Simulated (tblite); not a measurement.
## Molecular dynamics, with input and output: C$_{4}$H$_{9}$ClO

The run: molecular dynamics of C$_{4}$H$_{9}$ClO (1-chloro-3-methoxypropane), SMILES COCCCCl. Method and program: GFN2-xTB Langevin dynamics, gas phase (tblite 0.8.0).

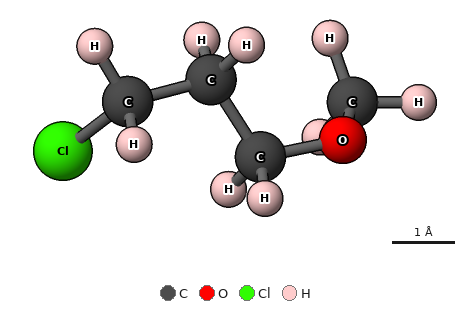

The input geometry (ball-and-stick view, seen at a tilt).

The input
```
{"job": {"dt": 1.5, "steps": 5000, "equilibration": 400, "friction": 0.005, "h_mass": 4.0, "temperature": 150, "xc": "GFN2-xTB", "basis": "xTB", "kind": "md"}, "charge": 0, "multiplicity": 1}
C      2.231462     0.446989     0.224396
O      1.543415    -0.758349    -0.003424
C      0.319543    -0.617983    -0.682117
C     -0.801250    -0.027300     0.185380
C     -2.153248    -0.106721    -0.499228
Cl    -2.186829     0.905541    -1.970706
H      1.729290     1.073808     0.969434
H      2.344018     1.019445    -0.704113
H      3.215025     0.169912     0.599124
H      0.450958    -0.003049    -1.584069
H      0.047265    -1.633066    -0.985508
H     -0.852443    -0.592483     1.119080
H     -0.577990     1.013679     0.425436
H     -2.945986     0.266156     0.148946
H     -2.380885    -1.124623    -0.815957
```

The first line tells a small driver script what to run in tblite; the rest is the geometry in Å.

Run as:
```bash
OMP_NUM_THREADS=1 python <driver script> task.json out
```

Log
```
t/fs     T/K   E - E0/eV
     0.0    150.7    -0.0000
   337.5    163.3     0.1859
   675.0    180.0     0.1894
  1012.5    145.4     0.2967
  1350.0     99.9     0.2396
  1687.5    167.3     0.2572
  2025.0    162.1     0.2871
  2362.5    120.1     0.3126
  2700.0    154.7     0.2854
  3037.5    184.2     0.3231
  3375.0    201.5     0.3015
  3712.5    210.5     0.2057
  4050.0    148.0     0.1414
  4387.5    109.3     0.2534
  4725.0    105.2     0.2578
  5062.5    170.5     0.3226
  5400.0    152.7     0.2918
  5737.5    138.9     0.1514
  6075.0    173.6     0.2745
  6412.5    129.0     0.3208
  6750.0    183.2     0.1853
  7087.5    184.4     0.2034
  7425.0    100.9     0.2050
  7762.5    131.5     0.2447
  8100.0    161.2     0.1847
```

Trajectory as extended XYZ (Å, eV, eV/Å), 14 of the 25 frames kept, from step=0 to step=5400
```
15
Properties=species:S:1:pos:R:3:forces:R:3 step=0 time_fs=0.0 energy=-592.12151 temperature=150.7
C     2.2315    0.4470    0.2244    0.0000  -0.0020  -0.0010
O     1.5434   -0.7583   -0.0034    0.0000  -0.0020   0.0000
C     0.3195   -0.6180   -0.6821    0.0000   0.0000   0.0000
C    -0.8012   -0.0273    0.1854    0.0000  -0.0010   0.0000
C    -2.1532   -0.1067   -0.4992    0.0000   0.0010   0.0000
Cl   -2.1868    0.9055   -1.9707    0.0010   0.0010  -0.0010
H     1.7293    1.0738    0.9694    0.0020   0.0010  -0.0010
H     2.3440    1.0194   -0.7041    0.0000   0.0020   0.0000
H     3.2150    0.1699    0.5991    0.0010   0.0020   0.0020
H     0.4510   -0.0030   -1.5841    0.0000  -0.0010  -0.0010
H     0.0473   -1.6331   -0.9855   -0.0010   0.0020  -0.0010
H    -0.8524   -0.5925    1.1191   -0.0010  -0.0010   0.0010
H    -0.5780    1.0137    0.4254    0.0000  -0.0020  -0.0020
H    -2.9460    0.2662    0.1489   -0.0010  -0.0010   0.0010
H    -2.3809   -1.1246   -0.8160    0.0010   0.0010   0.0010
15
Properties=species:S:1:pos:R:3:forces:R:3 step=450 time_fs=675.0 energy=-591.93214 temperature=180.0
C     2.7535    0.9320    0.0297    0.6350  -0.1960  -1.2450
O     1.7804   -0.0263    0.3025   -0.5510   0.3580  -0.0450
C     0.5818    0.2738   -0.3677   -0.3340  -0.0130  -0.2100
C    -0.2410    1.4835    0.1316   -0.4870  -0.0900   0.2820
C    -1.6134    1.5104   -0.5980    0.6590   1.2410   0.6130
Cl   -1.4607    1.9189   -2.3492    0.1120  -0.2270   0.4360
H     2.6675    1.8280    0.6101   -0.0910   0.4850   0.6460
H     2.6931    1.2510   -1.0424    0.1230  -0.2340   0.4490
H     3.7255    0.4596    0.1773    0.0000   0.0940   0.1680
H     0.7974    0.4246   -1.4396   -0.0570  -0.0470   0.0400
H    -0.0463   -0.6170   -0.2648    0.0550  -0.0080   0.0390
H    -0.3969    1.3482    1.2446   -0.0070   0.2790  -1.1330
H     0.2222    2.4742   -0.0559    0.0680  -0.7190   0.1730
H    -2.2050    2.3357   -0.1665    0.0810  -0.3200  -0.1640
H    -2.1545    0.5940   -0.5129   -0.2060  -0.6050  -0.0480
15
Properties=species:S:1:pos:R:3:forces:R:3 step=900 time_fs=1350.0 energy=-591.88191 temperature=99.9
C     2.6046    0.1786    0.6466   -0.8360   1.5420  -0.3000
O     1.4823    0.1187   -0.2391    0.4240  -0.7480   0.2470
C     1.2039    1.2463   -1.0167    1.1170   0.6580   0.1470
C     0.1324    2.1208   -0.4003    0.0260  -0.4370   0.6270
C    -1.2334    1.5944   -0.7166   -0.8890  -0.4730  -0.5900
Cl   -1.6954    2.0966   -2.4164    0.0920  -0.2890   0.6430
H     2.4285    0.9550    1.4473    0.2000  -0.5740  -0.5750
H     3.5409    0.4393    0.1123   -0.4150  -0.2620   0.1960
H     2.6189   -0.7900    1.0877    0.3240  -0.6020   0.3120
H     2.1249    1.8562   -1.0867   -0.0890  -0.1750  -0.3180
H     0.8854    0.9346   -2.0098    0.1090  -0.1890  -0.1030
H     0.2397    2.0492    0.7014    0.0810   0.4400  -0.4610
H     0.2338    3.1301   -0.7845   -0.0240   0.2100   0.3040
H    -1.9471    2.0684   -0.0463   -0.3230  -0.1460  -0.1460
H    -1.3234    0.4750   -0.6813    0.2010   1.0460   0.0170
15
Properties=species:S:1:pos:R:3:forces:R:3 step=1350 time_fs=2025.0 energy=-591.83438 temperature=162.1
C     2.0056    0.3898    0.8090    0.0090   1.0000  -0.3940
O     1.2102    0.2407   -0.3653    0.8900   0.2600   0.6810
C     1.2981    1.3824   -1.1808    0.0580  -0.4120  -0.1830
C     0.3491    2.4898   -0.7268    0.0380   0.8920  -1.5010
C    -1.0836    2.0065   -0.6071   -0.4230  -0.4690   0.3640
Cl   -1.8440    1.5206   -2.1654    0.3760  -0.0060   0.0280
H     1.6883    1.3048    1.3859    0.2770  -0.7540  -0.3570
H     3.1112    0.5085    0.5730   -1.1170  -0.3030   0.1460
H     1.7890   -0.4888    1.3791    0.2320  -0.4200   0.4360
H     2.3865    1.6835   -1.2482   -1.0750   0.0770  -0.1470
H     0.8869    1.0713   -2.1417    0.4510  -0.1960  -0.2900
H     0.6618    2.8935    0.2262   -0.0330   0.3660   0.0950
H     0.3787    3.2468   -1.5646    0.1230  -0.2690   1.1100
H    -1.7700    2.8088   -0.2735    0.5350  -0.5240   0.3010
H    -1.0777    1.0863    0.0258   -0.3410   0.7600  -0.2890
15
Properties=species:S:1:pos:R:3:forces:R:3 step=1575 time_fs=2362.5 energy=-591.80892 temperature=120.1
C     2.4639    0.8327    0.9100   -2.3600   0.1330   1.4560
O     1.4255    0.3709    0.0553    0.2350   0.1160  -0.4040
C     1.2004    1.1109   -1.1632    0.8300  -0.0840   1.0850
C     0.3473    2.3355   -0.8858   -0.9200   0.2820  -0.6430
C    -1.0667    1.9625   -0.3586    1.1330  -0.8920  -0.0540
Cl   -2.1512    1.4684   -1.6473   -0.2180  -0.2760  -0.5610
H     2.1830    1.7289    1.5268   -0.0940  -0.2360  -0.7020
H     3.3623    1.0324    0.4368    1.6800   0.2690  -1.1810
H     2.5863    0.0613    1.6661    0.1210  -0.3640  -0.1610
H     2.2199    1.3872   -1.5712   -1.0690  -0.2220  -0.0140
H     0.5954    0.4884   -1.8389    0.6350  -0.1990   0.2080
H     0.7886    3.0171   -0.1626    0.1770  -0.0250  -0.0200
H     0.2265    2.8476   -1.8657    0.0310   0.0190   0.6420
H    -1.5188    2.8205    0.0539   -0.4630   0.9770   0.7000
H    -1.0571    1.1252    0.3705    0.2820   0.5030  -0.3520
15
Properties=species:S:1:pos:R:3:forces:R:3 step=2025 time_fs=3037.5 energy=-591.79838 temperature=184.2
C     1.7618   -0.2075   -0.3493    1.1120  -0.1260  -1.1270
O     0.3917   -0.2908   -0.4666   -0.1230  -0.0700   0.1080
C    -0.1222    0.5709   -1.4137   -2.4700   0.0340   0.6710
C     0.1166    2.0519   -1.2434    0.4200   0.3400  -0.5220
C    -0.6700    2.6425   -0.1048    0.0880   0.2470  -0.1760
Cl   -2.3808    2.5408   -0.4893   -0.7720  -0.0170  -0.0090
H     2.1021    0.6901    0.1330    0.0640   0.4210   0.9750
H     2.2863   -0.1171   -1.3433   -0.4640  -0.6640   0.3640
H     2.0362   -1.1130    0.1663    0.5250  -0.0850   0.2020
H     0.0949    0.3145   -2.4187    0.7910  -0.6440  -1.1300
H    -1.2281    0.4039   -1.3048    0.5200   0.1420  -0.1730
H     1.1834    2.2782   -1.1300   -0.1530  -0.0030   0.0310
H    -0.2273    2.4922   -2.1847    0.1310   0.2490   0.0900
H    -0.4660    3.7059   -0.0334    0.1900   0.1060   0.4000
H    -0.5199    2.0900    0.8122    0.1390   0.0680   0.2960
15
Properties=species:S:1:pos:R:3:forces:R:3 step=2475 time_fs=3712.5 energy=-591.91576 temperature=210.5
C     0.7551   -1.4551   -0.5779   -0.8230   0.3060  -0.9250
O    -0.0888   -0.2791   -0.6549    0.7520  -1.0620  -0.1570
C    -0.1670    0.3489   -1.9236   -1.1250  -0.0440   0.6960
C     0.9473    1.3520   -2.1476   -0.2010   0.1390   0.3130
C     0.8850    2.3946   -1.0280   -0.1470  -1.1880   0.5950
Cl   -0.4593    3.5179   -1.3574    0.3360   0.0020   0.2360
H     1.8224   -1.2215   -0.4082   -0.5150  -0.0170  -0.0780
H     0.6259   -2.0468   -1.5267    0.3260   0.4620   0.6630
H     0.3381   -2.0647    0.2247    0.2370   0.1910   0.1060
H    -0.2421   -0.3845   -2.7375    0.1230  -0.0100   0.0850
H    -1.1429    0.8921   -1.8528    0.5660  -0.2520  -0.2290
H     1.8969    0.8344   -2.1213    0.3330  -0.0100  -0.0380
H     0.7792    1.7978   -3.1148    0.2170   0.2680  -0.3400
H     1.8285    2.9039   -0.8902    0.0140   0.5030  -0.2010
H     0.6833    1.8188   -0.0776   -0.0940   0.7130  -0.7250
15
Properties=species:S:1:pos:R:3:forces:R:3 step=2925 time_fs=4387.5 energy=-591.86815 temperature=109.3
C     0.6083   -1.2302   -1.2538   -1.2640   0.3610   0.7340
O     0.0860   -0.0208   -1.7827    0.8290  -0.5200  -0.1970
C     0.9021    0.4746   -2.8119   -0.1630   1.1230   0.1360
C     2.2119    1.1367   -2.3325    0.8870  -0.2410   0.1090
C     2.1325    1.9809   -1.0500   -0.5450  -0.3770   0.2510
Cl    1.5208    3.6523   -1.3978    0.1030  -0.6670   0.1750
H     1.5332   -1.1149   -0.7172    0.6790   0.2770   0.0380
H     0.7127   -2.0140   -1.9994   -0.1080  -0.0540  -0.1800
H    -0.1393   -1.4867   -0.4936    0.0440  -0.3920  -0.2190
H     1.1600   -0.3001   -3.5085    0.2290  -0.7220  -0.4530
H     0.2892    1.1811   -3.3741   -0.0980   0.3020   0.2010
H     2.9469    0.3126   -2.1381   -0.4680   0.5480   0.0210
H     2.6773    1.7532   -3.1378   -0.5560  -0.3990   0.4420
H     3.1399    2.0928   -0.6526    0.0010   0.1830   0.0320
H     1.4930    1.5125   -0.2389    0.4320   0.5760  -1.0890
15
Properties=species:S:1:pos:R:3:forces:R:3 step=3375 time_fs=5062.5 energy=-591.79893 temperature=170.5
C     0.9106   -2.1100   -2.4759    0.0750   0.8800  -0.0950
O     1.0075   -0.8263   -1.8722   -1.1590  -0.9320   0.7830
C     1.6488    0.1193   -2.6533    0.1670  -0.4850  -0.7360
C     2.9931    0.4393   -2.0508    0.2360  -0.5800  -0.0620
C     2.8212    1.1336   -0.7383    0.0630   0.3300   0.3530
Cl    1.9087    2.6735   -0.8657    0.2870  -0.1190   0.0010
H     1.9545   -2.3736   -2.7110   -0.5330  -0.4660  -0.6000
H     0.1847   -2.0211   -3.3344    0.9480  -0.4810   0.4740
H     0.5320   -2.7986   -1.7292   -0.1420   0.0050   0.0520
H     1.7879   -0.2708   -3.6763   -0.1480   0.2820   0.0440
H     1.0261    1.0055   -2.6594   -0.1190   0.3560  -0.2000
H     3.5734   -0.4730   -1.8093   -0.3350   0.1690  -0.3420
H     3.5334    1.0017   -2.7793    0.6080   0.6400  -0.2920
H     3.8263    1.3415   -0.3782   -0.1650   0.2630   0.5430
H     2.2320    0.4958   -0.0746    0.2160   0.1390   0.0770
15
Properties=species:S:1:pos:R:3:forces:R:3 step=3825 time_fs=5737.5 energy=-591.97009 temperature=138.9
C    -0.0235   -0.9923   -1.1545    0.1440  -0.0450   0.1320
O    -0.0949    0.3402   -0.7249    0.0780   0.1220   0.3060
C     0.7659    1.2158   -1.4089   -0.9510   0.5380  -0.4730
C     2.2457    0.9880   -1.1785    0.4490   0.0200   0.5510
C     2.6149    1.1051    0.3138    0.1280  -0.0590  -0.4870
Cl    2.5303    2.7490    0.9685   -0.1360   0.1770  -0.0750
H     0.9734   -1.4240   -0.9625   -0.1870   0.0510  -0.3130
H    -0.3043   -1.0589   -2.2147    0.1820  -0.1830   0.0790
H    -0.7299   -1.5424   -0.5422   -0.2170  -0.0560  -0.0240
H     0.5227    1.1741   -2.4999    0.2660  -0.0380   0.3420
H     0.4636    2.2418   -1.0618    0.3920  -0.7940  -0.1260
H     2.6367   -0.0028   -1.4261   -0.5570  -0.1560  -0.3240
H     2.7668    1.6693   -1.8473    0.2520   0.3330   0.3420
H     3.6581    0.7996    0.4195   -0.1050  -0.1030   0.2430
H     1.9344    0.4793    0.9097    0.2610   0.1940  -0.1740
15
Properties=species:S:1:pos:R:3:forces:R:3 step=4050 time_fs=6075.0 energy=-591.84701 temperature=173.6
C    -0.3962   -0.9943   -1.7422   -0.2050  -0.8430   0.2840
O    -0.4747   -0.0201   -0.7403   -0.5690  -0.6620   0.0440
C     0.2170    1.1470   -0.9691    0.5610   0.8620  -0.6320
C     1.6620    1.1370   -0.4479    0.5080   0.3050  -0.2300
C     1.8023    1.5387    1.0179   -0.5710   1.1760  -0.9610
Cl    1.3354    3.3164    1.2830    0.3090  -0.9980  -0.2530
H     0.5987   -1.4355   -1.8353    0.3480   0.2990  -0.2200
H    -0.7770   -0.7037   -2.7454    0.1780   0.1570   0.6170
H    -0.9986   -1.8023   -1.3222   -0.3050  -0.0600  -0.3380
H     0.2230    1.3543   -2.0687   -0.0280   0.1770   0.5880
H    -0.3244    1.9149   -0.4242   -0.1750   0.3490  -0.1320
H     2.0542    0.1431   -0.6015    0.1100  -0.6000   0.3420
H     2.3019    1.7461   -1.0929   -0.1660   0.3870   0.1830
H     2.7763    1.4283    1.4230    0.9860   0.0560   0.0360
H     1.1349    0.9848    1.6146   -0.9800  -0.6060   0.6720
15
Properties=species:S:1:pos:R:3:forces:R:3 step=4500 time_fs=6750.0 energy=-591.93625 temperature=183.2
C     0.0605   -1.3833   -1.4103    0.5050  -1.6630   0.2810
O    -0.2768   -0.1737   -0.8518   -0.0460   0.8060   0.0190
C     0.3448    0.9358   -1.4766    0.2040   0.9240   0.7580
C     1.7334    1.2652   -0.8493   -0.2980  -1.2660  -0.1910
C     1.6309    1.6151    0.6192   -0.1660   0.1330   0.5020
Cl    1.2053    3.3656    0.8635    0.2980  -0.5120  -0.1310
H     1.1328   -1.6389   -1.2703   -0.1000   0.3420  -0.4070
H    -0.2176   -1.4348   -2.4723    0.1280  -0.0930   0.1070
H    -0.4313   -2.2115   -0.8507   -0.2240   0.7180  -0.3430
H     0.4518    0.8291   -2.5503    0.0050  -0.3390  -0.3110
H    -0.3218    1.7804   -1.2984   -0.1470   0.1070   0.0660
H     2.2578    0.2959   -0.9310    0.2440   0.3750   0.1720
H     2.3084    2.0048   -1.3997   -0.2490   0.0820  -0.1010
H     2.5797    1.3962    1.1493   -0.5130   0.3730  -0.2160
H     0.7982    1.0754    1.0983    0.3590   0.0140  -0.2060
15
Properties=species:S:1:pos:R:3:forces:R:3 step=4950 time_fs=7425.0 energy=-591.91653 temperature=100.9
C    -0.1770   -1.4145   -1.3467   -0.0120  -0.6260  -0.0220
O    -0.4968   -0.1200   -0.9703   -0.4120   0.8190   0.3350
C     0.2731    0.9451   -1.4954    0.4060  -0.8180  -0.4060
C     1.6525    1.1076   -0.8111   -0.5500   1.6400  -0.1190
C     1.4821    1.4582    0.6720   -0.2100   0.5340  -0.6310
Cl    1.1352    3.2459    0.9237    0.0610  -0.9800  -0.2100
H     0.8903   -1.6197   -1.1573   -0.3430  -0.3430   0.2130
H    -0.3538   -1.6026   -2.4141   -0.0540   0.1230  -0.0980
H    -0.8838   -2.0618   -0.7702    0.8690   0.3480  -0.3200
H     0.3759    0.8492   -2.5886    0.3410  -0.3540   0.0250
H    -0.3439    1.8117   -1.3898   -0.2920   0.7250   0.5930
H     2.2558    0.2374   -0.9291    0.3070  -0.7310   0.0360
H     2.1677    1.9406   -1.3204   -0.0860  -0.2940   0.1260
H     2.3358    1.2497    1.2833    0.6390  -0.0300   0.1030
H     0.6573    0.8780    1.0350   -0.6660  -0.0140   0.3730
15
Properties=species:S:1:pos:R:3:forces:R:3 step=5400 time_fs=8100.0 energy=-591.93679 temperature=161.2
C     0.0738   -1.4084   -1.7582   -0.8440   0.5700   0.7780
O    -0.3239   -0.1140   -1.3094    0.5110  -0.1110   0.1280
C     0.4605    0.9399   -1.8366   -0.4070  -0.4590  -1.4980
C     1.7816    1.1619   -1.1240    0.6780   0.4430  -0.1350
C     1.5117    1.6770    0.2696   -1.1020  -0.7360   0.9000
Cl    1.0280    3.3868    0.2010   -0.0560   0.0120   0.0580
H     1.0152   -1.7460   -1.3287    0.0670  -0.0170   0.1960
H     0.1659   -1.3835   -2.8288   -0.0190  -0.2340  -0.6620
H    -0.7608   -2.0486   -1.4367    0.4400  -0.0140  -0.2010
H     0.6173    0.6829   -2.9254    0.2120   0.3970   0.6110
H    -0.1628    1.8311   -1.8229   -0.0830   0.1350   0.2410
H     2.2784    0.1886   -1.0973    0.2650   0.2020   0.1720
H     2.4402    1.9205   -1.6307   -0.6500  -0.8550   0.1050
H     2.3123    1.6052    0.9907    0.6220   0.0830  -0.1560
H     0.6750    1.0871    0.7387    0.3640   0.5820  -0.5380
```

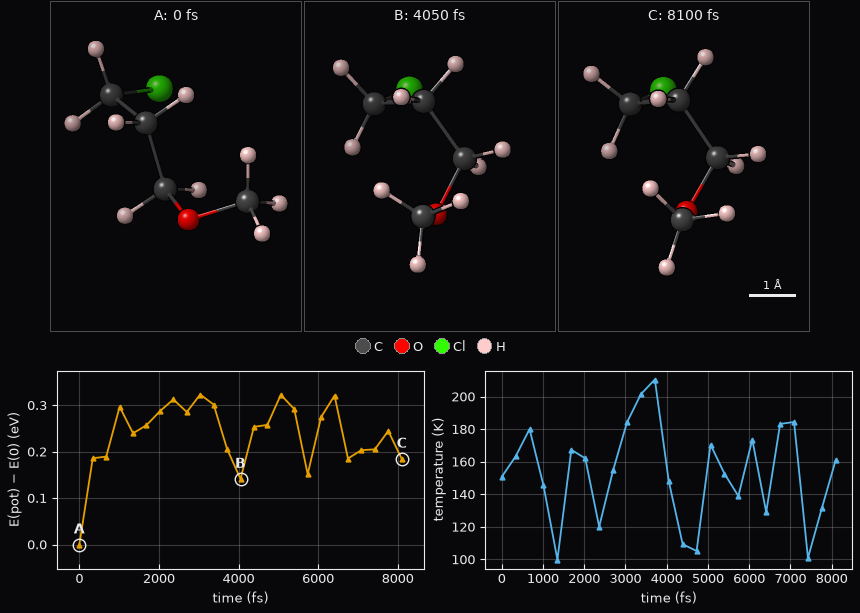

Frames of the molecular dynamics (ball-and-stick, seen at a tilt) above the curves, on which the letters mark them. The trajectory kept here has 25 frames over 8100 fs. The temperature starts at 151 K, ranges from 100 to 210 K and averages 145 K over the second half. The potential energy ends 0.185 eV above its first value. After an unweighted best fit of the last frame on the first, the root-mean-square displacement is 1.21 Å.

Results in brief

| quantity | value |
| --- | --- |
| outcome | finished |
| mean temperature over the second half | 145 K |
| trajectory | 25 frames kept, 8100 fs |
| hardware | 1 CPU thread, shared host |
| wall time | 29 s |
| peak memory | 0.57 GiB |

Hardware: one thread of Arm Neoverse V1. The machine was shared with other jobs.
